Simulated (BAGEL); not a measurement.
# SiHSClF (SMILES F[SiH]([S])Cl): ROHF/6-31G(d) (density fitting with qzvpp-jkfit, spherical functions)

What is the energy change on altering one bond length of SiHSClF at ROHF/6-31G* (density fitting with qzvpp-jkfit, spherical functions)? 

The results are computed with BAGEL 1.2.2.

32 further runs of the same task are left out: 1 that didn't finish, 31 set aside as unsound or not needed.

**1. Starting point**

SiHSClF has 5 atoms, charge 0, and is taken as a doublet. As SMILES, `F[SiH]([S])Cl`. The coordinates come from a PBE0-D4/def2-TZVP relaxation.

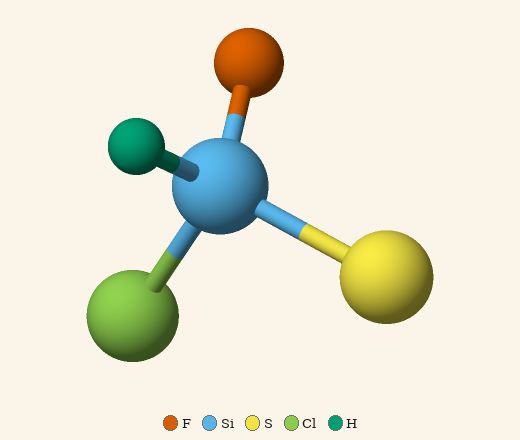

The structure, seen from a chosen angle (fluorine orange, silicon blue, sulfur yellow, chlorine green, hydrogen teal).

**2. The energy at ROHF/6-31G(d) (density fitting with qzvpp-jkfit, spherical functions)**

The input, input.json:

```json
{ "bagel" : [

{
  "title" : "molecule",
  "basis" : "6-31gs.json",
  "df_basis" : "qzvpp-jkfit",
  "angstrom" : true,
  "geometry" : [
    { "atom" : "F", "xyz" : [    0.063800,   -0.754400,    1.465300 ] },
    { "atom" : "Si", "xyz" : [    0.139200,   -0.051800,    0.044900 ] },
    { "atom" : "S", "xyz" : [   -0.590500,    1.918200,    0.079800 ] },
    { "atom" : "Cl", "xyz" : [   -1.102000,   -1.040800,   -1.230100 ] },
    { "atom" : "H", "xyz" : [    1.539400,   -0.144800,   -0.401400 ] }
  ]
},
{
  "title" : "rohf",
  "nopen" : 1
},
{
  "title" : "print",
  "file" : "orbitals.molden",
  "orbitals" : true
}

]}
```

The basis set 6-31G* is read from a file made from the Basis Set Exchange's data (not shown).

Command:

```console
$ BAGEL_NUM_THREADS=1 BAGEL input.json > input.out
```

Output:

```text
* using 1 threads per process

  ===============================================================
  ===============================================================

  *** Geometry ***

  { "atom" : "F", "xyz" : [      0.120565,     -1.425609,      2.769016 ] },
  { "atom" : "Si", "xyz" : [      0.263050,     -0.097888,      0.084849 ] },
  { "atom" : "S", "xyz" : [     -1.115883,      3.624873,      0.150800 ] },
  { "atom" : "Cl", "xyz" : [     -2.082478,     -1.966827,     -2.324552 ] },
  { "atom" : "H", "xyz" : [      2.909044,     -0.273632,     -0.758536 ] },

  Number of auxiliary basis functions:      479

  Since a DF basis is specified, we compute 2- and 3-index integrals:
    o Being stored without compression. Storage requirement is 0.019 GB

  Number of basis functions:       70
  Number of electrons      :       57

    * METHOD: MOLECULE                             0.26

  *** Open-shell HF ***

  === Nuclear Repulsion ===
   269.3000733684

      * DIIS with orbital gradients will be used.

  === ROHF iteration (6-31gs.json) ===
      0      -1245.89111209          0.03604680           0.16
      1      -1245.99464708          0.02290008           0.14
      2      -1246.02678518          0.01396448           0.15
      3      -1246.04485384          0.00086191           0.16
      4      -1246.04508944          0.00032342           0.17
      5      -1246.04513892          0.00013785           0.16
      6      -1246.04516693          0.00010302           0.15
      7      -1246.04519268          0.00008000           0.17
      8      -1246.04521338          0.00007079           0.15
      9      -1246.04522619          0.00006866           0.15
     10      -1246.04524238          0.00006711           0.20
     11      -1246.04527282          0.00006403           0.13
     12      -1246.04534018          0.00005573           0.13
     13      -1246.04543572          0.00004802           0.13
     14      -1246.04546988          0.00004007           0.13
     15      -1246.04548197          0.00003472           0.13
     16      -1246.04550016          0.00004362           0.15
     17      -1246.04551709          0.00006136           0.14
     18      -1246.04552020          0.00001901           0.14
     19      -1246.04552166          0.00001104           0.14
     20      -1246.04552377          0.00000889           0.14
     21      -1246.04552405          0.00000590           0.15
     22      -1246.04552417          0.00000358           0.16
     23      -1246.04552423          0.00000175           0.16
     24      -1246.04552425          0.00000126           0.19
     25      -1246.04552429          0.00000089           0.19
     26      -1246.04552429          0.00000075           0.22
     27      -1246.04552430          0.00000057           0.23
     28      -1246.04552432          0.00000034           0.20
     29      -1246.04552432          0.00000024           0.22
     30      -1246.04552432          0.00000020           0.20
     31      -1246.04552432          0.00000009           0.18
     32      -1246.04552432          0.00000007           0.15
     33      -1246.04552432          0.00000004           0.14
     34      -1246.04552432          0.00000003           0.14
     35      -1246.04552432          0.00000002           0.13
     36      -1246.04552432          0.00000002           0.13
     37      -1246.04552432          0.00000002           0.14
     38      -1246.04552432          0.00000001           0.14
     39      -1246.04552432          0.00000001           0.12
    * SCF iteration converged.

    * S^2 (ROHF) is 0.7500

    * Permanent dipole moment:
           (   -0.548992,    -0.181570,     0.109122) a.u.

    * METHOD: ROHF                                 6.55

    * METHOD: PRINT                                0.02

  ===============================================================
```

Wall time 8.4 s (1 thread of AMD EPYC 7R13 (Zen 3), shared host); peak memory 0.1 GiB.

**3. The distorted shape at the same level**

The input, calc.json:

```json
{ "bagel" : [

{
  "title" : "molecule",
  "basis" : "6-31gs.json",
  "df_basis" : "qzvpp-jkfit",
  "angstrom" : true,
  "geometry" : [
    { "atom" : "F", "xyz" : [   -1.056376,   -0.679999,    1.822345 ] },
    { "atom" : "Si", "xyz" : [   -0.980976,    0.022601,    0.401945 ] },
    { "atom" : "S", "xyz" : [   -1.710676,    1.992601,    0.436845 ] },
    { "atom" : "Cl", "xyz" : [   -2.222176,   -0.966399,   -0.873055 ] },
    { "atom" : "H", "xyz" : [    1.539400,   -0.144800,   -0.401400 ] }
  ]
},
{ "title" : "rohf", "nopen" : 1 },
{ "title" : "print", "file" : "orbitals.molden", "orbitals" : true }

]}
```

The basis set 6-31G* is read from a file made from the Basis Set Exchange's data (not shown).

Command:

```console
$ BAGEL_NUM_THREADS=1 BAGEL calc.json > calc.out
```

Output:

```text
* using 1 threads per process

  ===============================================================
  ===============================================================

  *** Geometry ***

  { "atom" : "F", "xyz" : [     -1.996261,     -1.285012,      3.443733 ] },
  { "atom" : "Si", "xyz" : [     -1.853776,      0.042710,      0.759566 ] },
  { "atom" : "S", "xyz" : [     -3.232709,      3.765470,      0.825517 ] },
  { "atom" : "Cl", "xyz" : [     -4.199304,     -1.826229,     -1.649835 ] },
  { "atom" : "H", "xyz" : [      2.909044,     -0.273632,     -0.758536 ] },

  Number of auxiliary basis functions:      479

  Since a DF basis is specified, we compute 2- and 3-index integrals:
    o Being stored without compression. Storage requirement is 0.019 GB

  Number of basis functions:       70
  Number of electrons      :       57

    * METHOD: MOLECULE                             0.34

  *** Open-shell HF ***

  === Nuclear Repulsion ===
   265.0383954744

      * DIIS with orbital gradients will be used.

  === ROHF iteration (6-31gs.json) ===
      0      -1245.66647013          0.03865997           0.17
      1      -1245.78974372          0.02827198           0.16
      2      -1245.84481642          0.01861618           0.15
      3      -1245.89034761          0.00200448           0.14
      4      -1245.89368784          0.00121220           0.13
      5      -1245.89543736          0.00051487           0.17
      6      -1245.89587994          0.00016653           0.18
      7      -1245.89605444          0.00006644           0.18
      8      -1245.89601817          0.00003905           0.16
      9      -1245.89601068          0.00002266           0.13
     10      -1245.89601086          0.00001286           0.16
     11      -1245.89601481          0.00000817           0.16
     12      -1245.89601614          0.00000526           0.16
     13      -1245.89601653          0.00000224           0.16
     14      -1245.89601540          0.00000148           0.15
     15      -1245.89601547          0.00000085           0.14
     16      -1245.89601551          0.00000039           0.13
     17      -1245.89601570          0.00000028           0.17
     18      -1245.89601573          0.00000016           0.14
     19      -1245.89601566          0.00000008           0.13
     20      -1245.89601565          0.00000005           0.13
     21      -1245.89601564          0.00000003           0.16
     22      -1245.89601566          0.00000002           0.15
     23      -1245.89601566          0.00000001           0.13
    * SCF iteration converged.

    * S^2 (ROHF) is 0.7500

    * Permanent dipole moment:
           (   -1.037870,     1.009259,     0.292543) a.u.

    * METHOD: ROHF                                 3.90

    * METHOD: PRINT                                0.02

  ===============================================================
```

Wall time 6 s (1 thread of AMD EPYC 7R13 (Zen 3), shared host); peak memory 0.1 GiB.

**4. Summary of results**

At ROHF/6-31G* (density fitting with qzvpp-jkfit, spherical functions):

```
                                                          quantity           value
                                         first shape: total energy  -1246.04552 Eh
                                        first shape: dipole moment          1.50 D
                                                 first shape: ⟨S²⟩           0.750
                                     distorted shape: total energy  -1245.89602 Eh
                                    distorted shape: dipole moment          3.75 D
                                             distorted shape: ⟨S²⟩           0.750
energy change with the Si2–H5 bond stretched from 1.473 to 2.651 Å        4.068 eV
```

With the Si2–H5 bond stretched from 1.473 to 2.651 Å the energy rises by 4.07 eV (94 kcal/mol). The first shape isn't relaxed at this level, so the change isn't measured from a minimum.
